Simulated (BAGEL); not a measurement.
# UHF/aug-cc-pVDZ (density fitting with qzvpp-jkfit) run of GaCl2O (SMILES [O][Ga]([Cl])[Cl])

Aim: the vertical ionisation energy of GaCl2O at UHF/aug-cc-pVDZ (density fitting with qzvpp-jkfit), from 2 runs. 

The calculation is run with BAGEL 1.2.2.

2 further runs of the same task are left out: 2 set aside as unsound or not needed.

## 1. Starting point

GaCl2O: 4 atoms, total charge 0, spin state doublet. As SMILES, `[O][Ga]([Cl])[Cl]`. The coordinates come from a PBE0-D4/def2-TZVP relaxation.

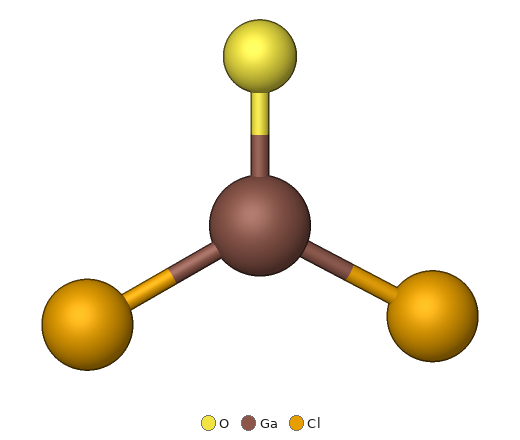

The structure, seen from a chosen angle (oxygen yellow, gallium brown, chlorine amber).

## 2. The energy at UHF/aug-cc-pVDZ (density fitting with qzvpp-jkfit)

Input file input.json:

```json
{ "bagel": [

{
  "title": "molecule",
  "basis": "aug-cc-pvdz.json",
  "df_basis": "qzvpp-jkfit",
  "angstrom": "true",
  "geometry": [
    { "atom": "O", "xyz": [    0.746300,    1.055700,    1.312100 ] },
    { "atom": "Ga", "xyz": [    0.035800,    0.016900,    0.034200 ] },
    { "atom": "Cl", "xyz": [    0.760400,   -1.952900,   -0.180900 ] },
    { "atom": "Cl", "xyz": [   -1.486800,    0.819800,   -1.185700 ] }
  ]
},
{
  "title": "uhf",
  "nopen": 1
},
{
  "title": "print",
  "file": "orbitals.molden",
  "orbitals": "true"
}

]}
```

The basis set aug-cc-pVDZ is read from a file made from the Basis Set Exchange's data (not shown).

The run is started by

```
BAGEL_NUM_THREADS=1 BAGEL input.json > input.out
```

The log of the run:

```text
* using 1 threads per process

  ===============================================================
  ===============================================================

  *** Geometry ***

  { "atom" : "O", "xyz" : [      1.410303,      1.994984,      2.479510 ] },
  { "atom" : "Ga", "xyz" : [      0.067652,      0.031936,      0.064629 ] },
  { "atom" : "Cl", "xyz" : [      1.436948,     -3.690446,     -0.341851 ] },
  { "atom" : "Cl", "xyz" : [     -2.809645,      1.549197,     -2.240648 ] },

  Number of auxiliary basis functions:      599

  Since a DF basis is specified, we compute 2- and 3-index integrals:
    o Being stored without compression. Storage requirement is 0.061 GB

  Number of basis functions:      113
  Number of electrons      :       73

    * METHOD: MOLECULE                             0.45

  *** Open-shell HF ***

  === Nuclear Repulsion ===
   421.6329536009

      * DIIS with orbital gradients will be used.

  === UHF iteration (aug-cc-pvdz.json) ===
      0      -2916.85099440          0.02561582           0.41
      1      -2916.99612842          0.02720923           0.38
      2      -2917.12227336          0.01439144           0.38
      3      -2917.19939342          0.00182071           0.40
      4      -2917.20186443          0.00038574           0.38
      5      -2917.20205596          0.00009887           0.38
      6      -2917.20210290          0.00003497           0.38
      7      -2917.20212347          0.00001278           0.43
      8      -2917.20213021          0.00000705           0.38
      9      -2917.20213372          0.00000401           0.37
     10      -2917.20213582          0.00000130           0.37
     11      -2917.20213600          0.00000056           0.37
     12      -2917.20213603          0.00000024           0.38
     13      -2917.20213603          0.00000010           0.38
     14      -2917.20213603          0.00000005           0.38
     15      -2917.20213603          0.00000003           0.39
     16      -2917.20213603          0.00000003           0.38
     17      -2917.20213603          0.00000002           0.37
     18      -2917.20213603          0.00000001           0.38
    * SCF iteration converged.

    * S^2 (UHF) is 0.7598

    * Permanent dipole moment:
           (    0.093709,     0.136706,     0.168611) a.u.

    * METHOD: UHF                                  7.62

    * METHOD: PRINT                                0.02

  ===============================================================
```

It took 8.4 s on 1 thread of Intel Xeon Platinum 8488C (Sapphire Rapids), shared host; peak memory 0.21 GiB.

## 3. The singlet cation

Input file hf.json:

```json
{ "bagel" : [

{
  "title" : "molecule",
  "basis" : "aug-cc-pvdz.json",
  "df_basis" : "qzvpp-jkfit",
  "angstrom" : true,
  "geometry" : [
    { "atom" : "O", "xyz" : [       0.746300,       1.055700,       1.312100 ] },
    { "atom" : "Ga", "xyz" : [       0.035800,       0.016900,       0.034200 ] },
    { "atom" : "Cl", "xyz" : [       0.760400,      -1.952900,      -0.180900 ] },
    { "atom" : "Cl", "xyz" : [      -1.486800,       0.819800,      -1.185700 ] }
  ]
},

{ "title" : "hf", "charge" : 1 },

{ "title" : "print", "file" : "orbitals.molden", "orbitals" : true }

]}
```

The basis set aug-cc-pVDZ is read from a file made from the Basis Set Exchange's data (not shown).

The run is started by

```
BAGEL_NUM_THREADS=1 BAGEL hf.json > hf.out
```

The log of the run:

```text
* using 1 threads per process

  ===============================================================
  ===============================================================

  *** Geometry ***

  { "atom" : "O", "xyz" : [      1.410303,      1.994984,      2.479510 ] },
  { "atom" : "Ga", "xyz" : [      0.067652,      0.031936,      0.064629 ] },
  { "atom" : "Cl", "xyz" : [      1.436948,     -3.690446,     -0.341851 ] },
  { "atom" : "Cl", "xyz" : [     -2.809645,      1.549197,     -2.240648 ] },

  Number of auxiliary basis functions:      599

  Since a DF basis is specified, we compute 2- and 3-index integrals:
    o Being stored without compression. Storage requirement is 0.061 GB

  Number of basis functions:      113
  Number of electrons      :       73

    * METHOD: MOLECULE                             0.46

  *** RHF ***

  === Nuclear Repulsion ===
   421.6329536009

      * DIIS with orbital gradients will be used.

  === RHF iteration (aug-cc-pvdz.json) ===
      0      -2916.49690747          0.00907115           0.20
      1      -2916.57082406          0.00975840           0.21
      2      -2916.66181820          0.00228584           0.19
      3      -2916.68003262          0.00173500           0.19
      4      -2916.68763153          0.00076858           0.18
      5      -2916.69103423          0.00032352           0.19
      6      -2916.69131260          0.00012842           0.19
      7      -2916.69136158          0.00004010           0.20
      8      -2916.69136730          0.00001972           0.18
      9      -2916.69136838          0.00000712           0.18
     10      -2916.69136851          0.00000133           0.18
     11      -2916.69136851          0.00000057           0.19
     12      -2916.69136851          0.00000023           0.19
     13      -2916.69136851          0.00000011           0.19
     14      -2916.69136851          0.00000004           0.20
     15      -2916.69136851          0.00000003           0.19
     16      -2916.69136851          0.00000002           0.19
     17      -2916.69136851          0.00000002           0.19
     18      -2916.69136851          0.00000001           0.19
     19      -2916.69136851          0.00000001           0.19
    * SCF iteration converged.

    * Permanent dipole moment:
           (   -0.703187,    -1.028267,    -1.264547) a.u.

    * METHOD: HF                                   4.14

    * METHOD: PRINT                                0.02

  ===============================================================
```

Wall time 5.1 s (1 thread of Intel Xeon Platinum 8488C (Sapphire Rapids), shared host); peak memory 0.21 GiB.

## 4. Results

Level: UHF/aug-cc-pVDZ (density fitting with qzvpp-jkfit).

| quantity | value |
| --- | --- |
| doublet GaCl2O: total energy | -2917.20214 Eh |
| doublet GaCl2O: dipole moment | 0.60 D |
| doublet GaCl2O: ⟨S²⟩ | 0.760 |
| singlet cation: total energy | -2916.69137 Eh |
| singlet cation: HOMO energy | -18.11 eV |
| singlet cation: LUMO energy | -10.83 eV |
| singlet cation: HOMO–LUMO gap | 7.28 eV |
| vertical ionisation energy (to the singlet cation) | 13.899 eV |

**Reading.** The vertical ionisation energy comes to 13.90 eV (1341 kJ/mol). Only the singlet of the ionised species was computed; a triplet could lie lower.
